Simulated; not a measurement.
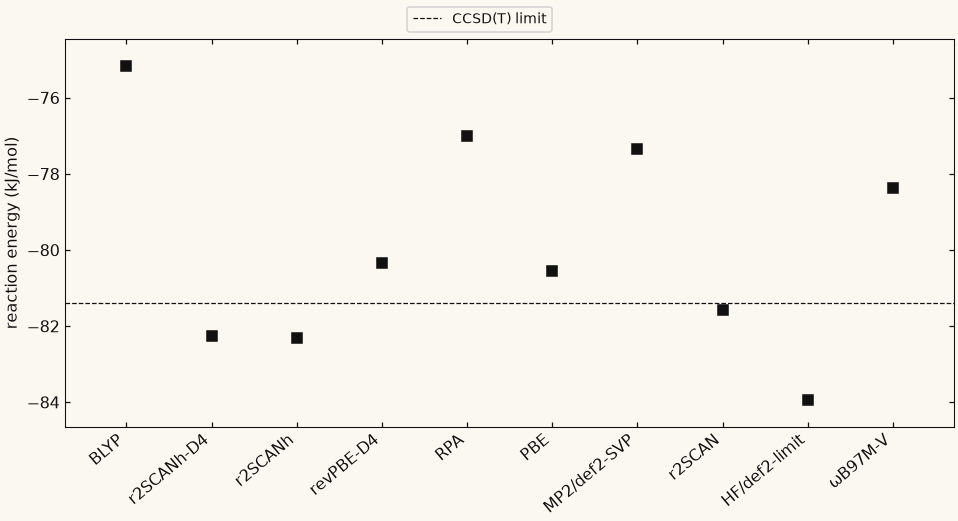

Electronic reaction energy of AlSiN₂H₅ ([NH2][Al]1[NH][SiH2]1) + HBr (Br) → AlSiNH₃Br ([Br][Al]1[NH][SiH2]1) + NH₃ (N) (SMILES in brackets) at several levels (functionals in def2-TZVPP unless a basis is named), isolated molecules at PBE0-D4 triple-zeta geometries, minima by their frequencies, no zero-point or thermal terms. The line is frozen-core CCSD(T) at the basis limit (MP2 extrapolated from triple and quadruple zeta, plus CCSD(T) less MP2 in a smaller set). RPA holds a correlation term that converges slowly with the basis, so part of the distance to the limit is basis error. No dispersion term is added to BLYP, r2SCANh, PBE and r2SCAN. The distance of MP2/def2-SVP to the limit includes basis error.

> What do zero-point energy and temperature add?

Zero-point change 11.2 kJ/mol; at 298.15 K and 1 bar the CCSD(T) limit plus thermal terms gives an enthalpy of reaction of −70.3 and a free energy of −71.3 kJ/mol (harmonic PBE0-D4 modes, ideal gas).

> Give the values.

| level | kJ/mol | less CCSD(T) limit |
| --- | --- | --- |
| BLYP | −75.2 | 6.2 |
| r2SCANh-D4 | −82.3 | −0.9 |
| r2SCANh | −82.3 | −0.9 |
| revPBE-D4 | −80.3 | 1.1 |
| RPA | −77.0 | 4.4 |
| PBE | −80.5 | 0.8 |
| MP2/def2-SVP | −77.3 | 4.0 |
| r2SCAN | −81.6 | −0.2 |
| HF/def2-limit | −83.9 | −2.6 |
| ωB97M-V | −78.4 | 3.0 |
| CCSD(T) limit | −81.4 | 0.0 |

Known limits of this run: no scalar relativity up to krypton; outer-core shells are correlated without core-valence functions, which makes the correlated values less sure.
